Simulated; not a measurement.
# Molecular dynamics, with input and output: C$_{2}$H$_{7}$BO$_{2}$S (part 1 of 4)

- system: C$_{2}$H$_{7}$BO$_{2}$S, SMILES BSC(O)OC
- method: RKS BHLYP-D4/STO-3G

It belongs to a series of runs on one base structure; here: dynamics from the start.

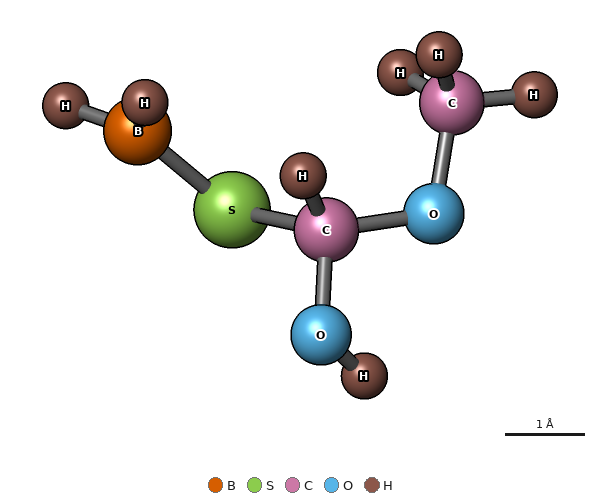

*The starting structure (ball-and-stick view, seen at a tilt).*

Bond lengths as drawn: B–H 1.16 Å, B–S 1.72 Å, C–H 1.10 to 1.11 Å, C–O 1.43 to 1.45 Å, C–S 1.88 Å and H–O 1.01 Å.

The input:
```yaml
crystal:
  periodic: [false, false, false]
  atoms:
    - { symbol: B, position_ang: [0.565172, -2.262924, 0.485392] }
    - { symbol: S, position_ang: [-0.683297, -1.401091, -0.332852] }
    - { symbol: C, position_ang: [0.20377, 0.176234, -0.825545] }
    - { symbol: O, position_ang: [0.463685, 0.226466, -2.230328] }
    - { symbol: O, position_ang: [-0.593831, 1.337652, -0.512526] }
    - { symbol: C, position_ang: [-0.641906, 1.530162, 0.922915] }
    - { symbol: H, position_ang: [1.623043, -1.808432, 0.635012] }
    - { symbol: H, position_ang: [0.321483, -3.318432, 0.900558] }
    - { symbol: H, position_ang: [1.186681, 0.187417, -0.309809] }
    - { symbol: H, position_ang: [-0.428665, 0.512266, -2.605658] }
    - { symbol: H, position_ang: [-1.251818, 2.423277, 1.104274] }
    - { symbol: H, position_ang: [0.361476, 1.689854, 1.348024] }
    - { symbol: H, position_ang: [-1.10529, 0.67265, 1.435442] }
basis:
  gaussian: { orbitals: STO-3G }
hamiltonian:
  xc: { name: BHLYP }
  dispersion: d4
md:
  timestep: 0.5
  n_steps: 250
  ensemble: nvt_langevin
  temperature: 400.0
  initial_velocities: maxwell_boltzmann
  seed: 289653
  friction: 0.05
scf:
  lower_state_search: "off"
```

Run as:
```bash
dft run input.yaml --threads 1 --pin off --max-ram 2048MiB --backend cpu --events-out ev --progress --plain --runs-dir out
```

The program's output:
```
Engine: dft, aarch64-unknown-linux-gnu
Functional definition: BHLYP
  parameter a = 0.5
  exchange = (1 - a)*b88_x + a*exact_x
  correlation = lyp_c
these checks for a lower state are left out or cut short: stability, starts, cluster_reference, orbital_swaps, neighbouring_geometries, increment
610 factors; integrals over basis functions are off by at most 1.6e-5 eV
mean field evaluation 1: about -17577.1118 eV, gradient 3.0e1 eV
mean field evaluation 2: about -17578.3290 eV, gradient 2.5e1 eV
mean field evaluation 4: about -17579.9503 eV, gradient 4.7e-1 eV
mean field evaluation 8: about -17580.0188 eV, gradient 2.7e-2 eV
mean field -17580.01879036 eV, -646.0537743811 hartree, gradient 5.6e-6 eV, S^2 0.000000; 0 other end points of the search recorded, 0 dependent functions left out
the calculation of the forces begins
reference -17580.01893080 eV, -646.0537795421 hartree; 28, 28 occupied and 13, 13 virtual orbitals, 610 factors
md step     0: t =     0.00 fs  T =   369.2 K  F+E_penalty+E_count = -17580.34605376 eV  E_kin = 0.620448 eV  (13 SCF iters)
these checks for a lower state are left out or cut short: stability, starts, cluster_reference, orbital_swaps, neighbouring_geometries, increment
610 factors; integrals over basis functions are off by at most 1.6e-5 eV
mean field evaluation 16: about -17579.9394 eV, gradient 6.0e-1 eV
mean field -17580.00804854 eV, -646.0533796264 hartree, gradient 3.1e-6 eV, S^2 0.000000; 0 other end points of the search recorded, 0 dependent functions left out
the calculation of the forces begins
reference -17580.00818896 eV, -646.0533847867 hartree; 28, 28 occupied and 13, 13 virtual orbitals, 610 factors
md step     1: t =     0.50 fs  T =   355.8 K  F+E_penalty+E_count = -17580.33527408 eV  E_kin = 0.597914 eV  (19 SCF iters, 3 dispersion substeps)
[... from here on the SCF iterations and repeated set-up lines of each step are left out, up to the last step ...]
md step     2: t =     1.00 fs  T =   280.4 K  F+E_penalty+E_count = -17580.30802100 eV  E_kin = 0.471114 eV  (19 SCF iters, 3 dispersion substeps)
md step     3: t =     1.50 fs  T =   236.7 K  F+E_penalty+E_count = -17580.27292672 eV  E_kin = 0.397771 eV  (19 SCF iters, 3 dispersion substeps)
md step     4: t =     2.00 fs  T =   181.9 K  F+E_penalty+E_count = -17580.23834189 eV  E_kin = 0.305597 eV  (19 SCF iters, 3 dispersion substeps)
md step     5: t =     2.50 fs  T =   171.8 K  F+E_penalty+E_count = -17580.21619297 eV  E_kin = 0.288623 eV  (12 SCF iters, 3 dispersion substeps)
md step     6: t =     3.00 fs  T =   221.4 K  F+E_penalty+E_count = -17580.21305514 eV  E_kin = 0.372028 eV  (20 SCF iters, 3 dispersion substeps)
md step     7: t =     3.50 fs  T =   230.2 K  F+E_penalty+E_count = -17580.22016941 eV  E_kin = 0.386863 eV  (20 SCF iters, 3 dispersion substeps)
md step     8: t =     4.00 fs  T =   257.5 K  F+E_penalty+E_count = -17580.22334008 eV  E_kin = 0.432647 eV  (20 SCF iters, 3 dispersion substeps)
md step     9: t =     4.50 fs  T =   279.9 K  F+E_penalty+E_count = -17580.21326675 eV  E_kin = 0.470325 eV  (20 SCF iters, 3 dispersion substeps)
md step    10: t =     5.00 fs  T =   281.4 K  F+E_penalty+E_count = -17580.19573939 eV  E_kin = 0.472844 eV  (19 SCF iters, 3 dispersion substeps)
md step    11: t =     5.50 fs  T =   293.7 K  F+E_penalty+E_count = -17580.17888342 eV  E_kin = 0.493476 eV  (19 SCF iters, 3 dispersion substeps)
md step    12: t =     6.00 fs  T =   249.8 K  F+E_penalty+E_count = -17580.16233522 eV  E_kin = 0.419744 eV  (19 SCF iters, 3 dispersion substeps)
md step    13: t =     6.50 fs  T =   233.8 K  F+E_penalty+E_count = -17580.14967189 eV  E_kin = 0.392809 eV  (19 SCF iters, 3 dispersion substeps)
md step    14: t =     7.00 fs  T =   223.7 K  F+E_penalty+E_count = -17580.14469665 eV  E_kin = 0.375821 eV  (19 SCF iters, 3 dispersion substeps)
md step    15: t =     7.50 fs  T =   220.1 K  F+E_penalty+E_count = -17580.14273246 eV  E_kin = 0.369914 eV  (20 SCF iters, 3 dispersion substeps)
md step    16: t =     8.00 fs  T =   187.9 K  F+E_penalty+E_count = -17580.14032801 eV  E_kin = 0.315827 eV  (19 SCF iters, 3 dispersion substeps)
md step    17: t =     8.50 fs  T =   186.9 K  F+E_penalty+E_count = -17580.14249255 eV  E_kin = 0.314064 eV  (20 SCF iters, 3 dispersion substeps)
md step    18: t =     9.00 fs  T =   171.1 K  F+E_penalty+E_count = -17580.14820625 eV  E_kin = 0.287450 eV  (20 SCF iters, 3 dispersion substeps)
md step    19: t =     9.50 fs  T =   211.0 K  F+E_penalty+E_count = -17580.14885559 eV  E_kin = 0.354493 eV  (20 SCF iters, 3 dispersion substeps)
md step    20: t =    10.00 fs  T =   188.1 K  F+E_penalty+E_count = -17580.14345764 eV  E_kin = 0.316102 eV  (20 SCF iters, 3 dispersion substeps)
md step    21: t =    10.50 fs  T =   212.6 K  F+E_penalty+E_count = -17580.13916283 eV  E_kin = 0.357248 eV  (19 SCF iters, 3 dispersion substeps)
md step    22: t =    11.00 fs  T =   212.7 K  F+E_penalty+E_count = -17580.13333976 eV  E_kin = 0.357463 eV  (19 SCF iters, 3 dispersion substeps)
md step    23: t =    11.50 fs  T =   181.9 K  F+E_penalty+E_count = -17580.12942038 eV  E_kin = 0.305606 eV  (19 SCF iters, 3 dispersion substeps)
md step    24: t =    12.00 fs  T =   174.1 K  F+E_penalty+E_count = -17580.13642066 eV  E_kin = 0.292545 eV  (19 SCF iters, 3 dispersion substeps)
md step    25: t =    12.50 fs  T =   226.7 K  F+E_penalty+E_count = -17580.15127377 eV  E_kin = 0.380909 eV  (19 SCF iters, 3 dispersion substeps)
md step    26: t =    13.00 fs  T =   239.7 K  F+E_penalty+E_count = -17580.16745489 eV  E_kin = 0.402791 eV  (19 SCF iters, 3 dispersion substeps)
md step    27: t =    13.50 fs  T =   251.3 K  F+E_penalty+E_count = -17580.18401572 eV  E_kin = 0.422293 eV  (19 SCF iters, 3 dispersion substeps)
md step    28: t =    14.00 fs  T =   279.1 K  F+E_penalty+E_count = -17580.20008203 eV  E_kin = 0.469023 eV  (19 SCF iters, 3 dispersion substeps)
md step    29: t =    14.50 fs  T =   317.1 K  F+E_penalty+E_count = -17580.21004685 eV  E_kin = 0.532787 eV  (19 SCF iters, 3 dispersion substeps)
md step    30: t =    15.00 fs  T =   361.4 K  F+E_penalty+E_count = -17580.20499938 eV  E_kin = 0.607341 eV  (19 SCF iters, 3 dispersion substeps)
md step    31: t =    15.50 fs  T =   332.2 K  F+E_penalty+E_count = -17580.18499703 eV  E_kin = 0.558304 eV  (19 SCF iters, 3 dispersion substeps)
md step    32: t =    16.00 fs  T =   328.7 K  F+E_penalty+E_count = -17580.16208454 eV  E_kin = 0.552346 eV  (19 SCF iters, 3 dispersion substeps)
md step    33: t =    16.50 fs  T =   274.7 K  F+E_penalty+E_count = -17580.14538625 eV  E_kin = 0.461620 eV  (19 SCF iters, 3 dispersion substeps)
md step    34: t =    17.00 fs  T =   239.4 K  F+E_penalty+E_count = -17580.13937364 eV  E_kin = 0.402337 eV  (19 SCF iters, 3 dispersion substeps)
md step    35: t =    17.50 fs  T =   277.7 K  F+E_penalty+E_count = -17580.14456101 eV  E_kin = 0.466648 eV  (19 SCF iters, 3 dispersion substeps)
md step    36: t =    18.00 fs  T =   285.8 K  F+E_penalty+E_count = -17580.15981088 eV  E_kin = 0.480301 eV  (19 SCF iters, 3 dispersion substeps)
md step    37: t =    18.50 fs  T =   268.4 K  F+E_penalty+E_count = -17580.17458890 eV  E_kin = 0.451032 eV  (19 SCF iters, 3 dispersion substeps)
md step    38: t =    19.00 fs  T =   287.7 K  F+E_penalty+E_count = -17580.17409016 eV  E_kin = 0.483398 eV  (20 SCF iters, 3 dispersion substeps)
md step    39: t =    19.50 fs  T =   286.6 K  F+E_penalty+E_count = -17580.16105661 eV  E_kin = 0.481527 eV  (20 SCF iters, 3 dispersion substeps)
md step    40: t =    20.00 fs  T =   280.7 K  F+E_penalty+E_count = -17580.13691382 eV  E_kin = 0.471644 eV  (19 SCF iters, 3 dispersion substeps)
md step    41: t =    20.50 fs  T =   197.1 K  F+E_penalty+E_count = -17580.11068355 eV  E_kin = 0.331146 eV  (19 SCF iters, 3 dispersion substeps)
md step    42: t =    21.00 fs  T =   190.6 K  F+E_penalty+E_count = -17580.09452598 eV  E_kin = 0.320347 eV  (19 SCF iters, 3 dispersion substeps)
md step    43: t =    21.50 fs  T =   208.6 K  F+E_penalty+E_count = -17580.08823336 eV  E_kin = 0.350527 eV  (20 SCF iters, 3 dispersion substeps)
md step    44: t =    22.00 fs  T =   249.6 K  F+E_penalty+E_count = -17580.09906289 eV  E_kin = 0.419378 eV  (19 SCF iters, 3 dispersion substeps)
md step    45: t =    22.50 fs  T =   269.9 K  F+E_penalty+E_count = -17580.12317726 eV  E_kin = 0.453493 eV  (19 SCF iters, 3 dispersion substeps)
md step    46: t =    23.00 fs  T =   280.3 K  F+E_penalty+E_count = -17580.14331906 eV  E_kin = 0.471019 eV  (20 SCF iters, 3 dispersion substeps)
md step    47: t =    23.50 fs  T =   273.8 K  F+E_penalty+E_count = -17580.15028475 eV  E_kin = 0.460153 eV  (20 SCF iters, 3 dispersion substeps)
md step    48: t =    24.00 fs  T =   312.4 K  F+E_penalty+E_count = -17580.14589404 eV  E_kin = 0.524910 eV  (19 SCF iters, 3 dispersion substeps)
md step    49: t =    24.50 fs  T =   288.6 K  F+E_penalty+E_count = -17580.12712980 eV  E_kin = 0.485033 eV  (19 SCF iters, 3 dispersion substeps)
md step    50: t =    25.00 fs  T =   273.0 K  F+E_penalty+E_count = -17580.09169681 eV  E_kin = 0.458784 eV  (19 SCF iters, 3 dispersion substeps)
md step    51: t =    25.50 fs  T =   254.0 K  F+E_penalty+E_count = -17580.05247240 eV  E_kin = 0.426764 eV  (19 SCF iters, 3 dispersion substeps)
md step    52: t =    26.00 fs  T =   248.1 K  F+E_penalty+E_count = -17580.02089846 eV  E_kin = 0.416870 eV  (19 SCF iters, 3 dispersion substeps)
md step    53: t =    26.50 fs  T =   265.6 K  F+E_penalty+E_count = -17580.01075272 eV  E_kin = 0.446305 eV  (19 SCF iters, 3 dispersion substeps)
md step    54: t =    27.00 fs  T =   283.1 K  F+E_penalty+E_count = -17580.03572920 eV  E_kin = 0.475764 eV  (19 SCF iters, 3 dispersion substeps)
md step    55: t =    27.50 fs  T =   338.7 K  F+E_penalty+E_count = -17580.07802875 eV  E_kin = 0.569101 eV  (19 SCF iters, 3 dispersion substeps)
md step    56: t =    28.00 fs  T =   352.9 K  F+E_penalty+E_count = -17580.10950276 eV  E_kin = 0.592993 eV  (19 SCF iters, 3 dispersion substeps)
md step    57: t =    28.50 fs  T =   339.5 K  F+E_penalty+E_count = -17580.11755630 eV  E_kin = 0.570434 eV  (19 SCF iters, 3 dispersion substeps)
md step    58: t =    29.00 fs  T =   314.7 K  F+E_penalty+E_count = -17580.09933132 eV  E_kin = 0.528821 eV  (19 SCF iters, 3 dispersion substeps)
md step    59: t =    29.50 fs  T =   297.7 K  F+E_penalty+E_count = -17580.05980883 eV  E_kin = 0.500181 eV  (19 SCF iters, 3 dispersion substeps)
md step    60: t =    30.00 fs  T =   284.9 K  F+E_penalty+E_count = -17580.01538711 eV  E_kin = 0.478688 eV  (19 SCF iters, 3 dispersion substeps)
md step    61: t =    30.50 fs  T =   262.7 K  F+E_penalty+E_count = -17579.98314754 eV  E_kin = 0.441415 eV  (19 SCF iters, 3 dispersion substeps)
md step    62: t =    31.00 fs  T =   286.0 K  F+E_penalty+E_count = -17579.96989155 eV  E_kin = 0.480515 eV  (19 SCF iters, 3 dispersion substeps)
md step    63: t =    31.50 fs  T =   312.6 K  F+E_penalty+E_count = -17579.96552024 eV  E_kin = 0.525316 eV  (19 SCF iters, 3 dispersion substeps)
md step    64: t =    32.00 fs  T =   274.2 K  F+E_penalty+E_count = -17579.95900874 eV  E_kin = 0.460789 eV  (19 SCF iters, 3 dispersion substeps)
md step    65: t =    32.50 fs  T =   315.2 K  F+E_penalty+E_count = -17579.94565453 eV  E_kin = 0.529580 eV  (19 SCF iters, 3 dispersion substeps)
md step    66: t =    33.00 fs  T =   312.0 K  F+E_penalty+E_count = -17579.92930846 eV  E_kin = 0.524320 eV  (19 SCF iters, 3 dispersion substeps)
md step    67: t =    33.50 fs  T =   303.2 K  F+E_penalty+E_count = -17579.90805699 eV  E_kin = 0.509463 eV  (19 SCF iters, 3 dispersion substeps)
md step    68: t =    34.00 fs  T =   274.8 K  F+E_penalty+E_count = -17579.87929464 eV  E_kin = 0.461805 eV  (19 SCF iters, 3 dispersion substeps)
md step    69: t =    34.50 fs  T =   205.7 K  F+E_penalty+E_count = -17579.85149621 eV  E_kin = 0.345618 eV  (19 SCF iters, 3 dispersion substeps)
md step    70: t =    35.00 fs  T =   203.9 K  F+E_penalty+E_count = -17579.82781705 eV  E_kin = 0.342570 eV  (19 SCF iters, 3 dispersion substeps)
md step    71: t =    35.50 fs  T =   197.0 K  F+E_penalty+E_count = -17579.81171595 eV  E_kin = 0.331077 eV  (19 SCF iters, 3 dispersion substeps)
md step    72: t =    36.00 fs  T =   225.1 K  F+E_penalty+E_count = -17579.80975352 eV  E_kin = 0.378281 eV  (19 SCF iters, 3 dispersion substeps)
md step    73: t =    36.50 fs  T =   236.1 K  F+E_penalty+E_count = -17579.81698428 eV  E_kin = 0.396681 eV  (19 SCF iters, 3 dispersion substeps)
md step    74: t =    37.00 fs  T =   256.4 K  F+E_penalty+E_count = -17579.83546738 eV  E_kin = 0.430876 eV  (19 SCF iters, 3 dispersion substeps)
md step    75: t =    37.50 fs  T =   284.3 K  F+E_penalty+E_count = -17579.86347669 eV  E_kin = 0.477793 eV  (19 SCF iters, 3 dispersion substeps)
md step    76: t =    38.00 fs  T =   309.0 K  F+E_penalty+E_count = -17579.88841151 eV  E_kin = 0.519183 eV  (19 SCF iters, 3 dispersion substeps)
md step    77: t =    38.50 fs  T =   305.0 K  F+E_penalty+E_count = -17579.90118018 eV  E_kin = 0.512495 eV  (19 SCF iters, 3 dispersion substeps)
md step    78: t =    39.00 fs  T =   306.4 K  F+E_penalty+E_count = -17579.90817302 eV  E_kin = 0.514831 eV  (19 SCF iters, 3 dispersion substeps)
md step    79: t =    39.50 fs  T =   292.5 K  F+E_penalty+E_count = -17579.91618986 eV  E_kin = 0.491435 eV  (19 SCF iters, 3 dispersion substeps)
md step    80: t =    40.00 fs  T =   301.7 K  F+E_penalty+E_count = -17579.92787743 eV  E_kin = 0.506944 eV  (19 SCF iters, 3 dispersion substeps)
md step    81: t =    40.50 fs  T =   300.2 K  F+E_penalty+E_count = -17579.94229217 eV  E_kin = 0.504384 eV  (19 SCF iters, 3 dispersion substeps)
md step    82: t =    41.00 fs  T =   338.0 K  F+E_penalty+E_count = -17579.95829005 eV  E_kin = 0.567933 eV  (19 SCF iters, 3 dispersion substeps)
md step    83: t =    41.50 fs  T =   341.4 K  F+E_penalty+E_count = -17579.97231300 eV  E_kin = 0.573660 eV  (19 SCF iters, 3 dispersion substeps)
md step    84: t =    42.00 fs  T =   331.4 K  F+E_penalty+E_count = -17579.98085990 eV  E_kin = 0.556875 eV  (19 SCF iters, 3 dispersion substeps)
md step    85: t =    42.50 fs  T =   363.8 K  F+E_penalty+E_count = -17579.97437248 eV  E_kin = 0.611335 eV  (19 SCF iters, 3 dispersion substeps)
md step    86: t =    43.00 fs  T =   386.7 K  F+E_penalty+E_count = -17579.95381016 eV  E_kin = 0.649863 eV  (19 SCF iters, 3 dispersion substeps)
md step    87: t =    43.50 fs  T =   393.1 K  F+E_penalty+E_count = -17579.91951839 eV  E_kin = 0.660569 eV  (19 SCF iters, 3 dispersion substeps)
md step    88: t =    44.00 fs  T =   361.2 K  F+E_penalty+E_count = -17579.86894091 eV  E_kin = 0.606936 eV  (19 SCF iters, 3 dispersion substeps)
md step    89: t =    44.50 fs  T =   352.9 K  F+E_penalty+E_count = -17579.81930254 eV  E_kin = 0.592939 eV  (19 SCF iters, 3 dispersion substeps)
md step    90: t =    45.00 fs  T =   285.7 K  F+E_penalty+E_count = -17579.78688218 eV  E_kin = 0.480124 eV  (19 SCF iters, 3 dispersion substeps)
md step    91: t =    45.50 fs  T =   272.2 K  F+E_penalty+E_count = -17579.77705899 eV  E_kin = 0.457438 eV  (19 SCF iters, 3 dispersion substeps)
md step    92: t =    46.00 fs  T =   288.5 K  F+E_penalty+E_count = -17579.78817169 eV  E_kin = 0.484810 eV  (19 SCF iters, 3 dispersion substeps)
md step    93: t =    46.50 fs  T =   340.5 K  F+E_penalty+E_count = -17579.80898868 eV  E_kin = 0.572101 eV  (19 SCF iters, 3 dispersion substeps)
md step    94: t =    47.00 fs  T =   365.8 K  F+E_penalty+E_count = -17579.82526253 eV  E_kin = 0.614736 eV  (19 SCF iters, 3 dispersion substeps)
md step    95: t =    47.50 fs  T =   353.3 K  F+E_penalty+E_count = -17579.82053407 eV  E_kin = 0.593677 eV  (19 SCF iters, 3 dispersion substeps)
md step    96: t =    48.00 fs  T =   339.1 K  F+E_penalty+E_count = -17579.79026680 eV  E_kin = 0.569757 eV  (19 SCF iters, 3 dispersion substeps)
md step    97: t =    48.50 fs  T =   349.2 K  F+E_penalty+E_count = -17579.75204773 eV  E_kin = 0.586842 eV  (19 SCF iters, 3 dispersion substeps)
md step    98: t =    49.00 fs  T =   383.2 K  F+E_penalty+E_count = -17579.72597192 eV  E_kin = 0.643957 eV  (19 SCF iters, 3 dispersion substeps)
md step    99: t =    49.50 fs  T =   385.5 K  F+E_penalty+E_count = -17579.73711123 eV  E_kin = 0.647822 eV  (19 SCF iters, 3 dispersion substeps)
md step   100: t =    50.00 fs  T =   485.3 K  F+E_penalty+E_count = -17579.78806935 eV  E_kin = 0.815455 eV  (19 SCF iters, 3 dispersion substeps)
md step   101: t =    50.50 fs  T =   536.0 K  F+E_penalty+E_count = -17579.85443083 eV  E_kin = 0.900625 eV  (19 SCF iters, 3 dispersion substeps)
md step   102: t =    51.00 fs  T =   537.7 K  F+E_penalty+E_count = -17579.90848548 eV  E_kin = 0.903605 eV  (19 SCF iters, 3 dispersion substeps)
md step   103: t =    51.50 fs  T =   543.3 K  F+E_penalty+E_count = -17579.93991198 eV  E_kin = 0.912900 eV  (19 SCF iters, 3 dispersion substeps)
md step   104: t =    52.00 fs  T =   532.1 K  F+E_penalty+E_count = -17579.95029816 eV  E_kin = 0.894047 eV  (19 SCF iters, 3 dispersion substeps)
md step   105: t =    52.50 fs  T =   517.5 K  F+E_penalty+E_count = -17579.93270842 eV  E_kin = 0.869648 eV  (19 SCF iters, 3 dispersion substeps)
md step   106: t =    53.00 fs  T =   450.4 K  F+E_penalty+E_count = -17579.89972212 eV  E_kin = 0.756851 eV  (19 SCF iters, 3 dispersion substeps)
md step   107: t =    53.50 fs  T =   449.2 K  F+E_penalty+E_count = -17579.86352366 eV  E_kin = 0.754821 eV  (19 SCF iters, 3 dispersion substeps)
md step   108: t =    54.00 fs  T =   413.2 K  F+E_penalty+E_count = -17579.82367057 eV  E_kin = 0.694368 eV  (19 SCF iters, 3 dispersion substeps)
md step   109: t =    54.50 fs  T =   410.3 K  F+E_penalty+E_count = -17579.79478407 eV  E_kin = 0.689472 eV  (19 SCF iters, 3 dispersion substeps)
md step   110: t =    55.00 fs  T =   383.8 K  F+E_penalty+E_count = -17579.78368980 eV  E_kin = 0.644852 eV  (19 SCF iters, 3 dispersion substeps)
md step   111: t =    55.50 fs  T =   405.1 K  F+E_penalty+E_count = -17579.78583861 eV  E_kin = 0.680782 eV  (19 SCF iters, 3 dispersion substeps)
md step   112: t =    56.00 fs  T =   341.2 K  F+E_penalty+E_count = -17579.79076554 eV  E_kin = 0.573276 eV  (19 SCF iters, 3 dispersion substeps)
md step   113: t =    56.50 fs  T =   364.6 K  F+E_penalty+E_count = -17579.80697492 eV  E_kin = 0.612616 eV  (19 SCF iters, 3 dispersion substeps)
md step   114: t =    57.00 fs  T =   362.7 K  F+E_penalty+E_count = -17579.82693286 eV  E_kin = 0.609399 eV  (19 SCF iters, 3 dispersion substeps)
md step   115: t =    57.50 fs  T =   352.2 K  F+E_penalty+E_count = -17579.83963862 eV  E_kin = 0.591865 eV  (19 SCF iters, 3 dispersion substeps)
md step   116: t =    58.00 fs  T =   394.5 K  F+E_penalty+E_count = -17579.84750214 eV  E_kin = 0.662888 eV  (19 SCF iters, 3 dispersion substeps)
md step   117: t =    58.50 fs  T =   400.6 K  F+E_penalty+E_count = -17579.85483119 eV  E_kin = 0.673206 eV  (19 SCF iters, 3 dispersion substeps)
md step   118: t =    59.00 fs  T =   377.5 K  F+E_penalty+E_count = -17579.86081583 eV  E_kin = 0.634331 eV  (19 SCF iters, 3 dispersion substeps)
```

Timing: the BHLYP-D4/STO-3G dynamics run behind this (13 atoms in its input) took 9.4 min of wall time on one thread of Arm Neoverse V1, with a peak memory of 0.095 GiB. The host was shared, and the program was a development build.
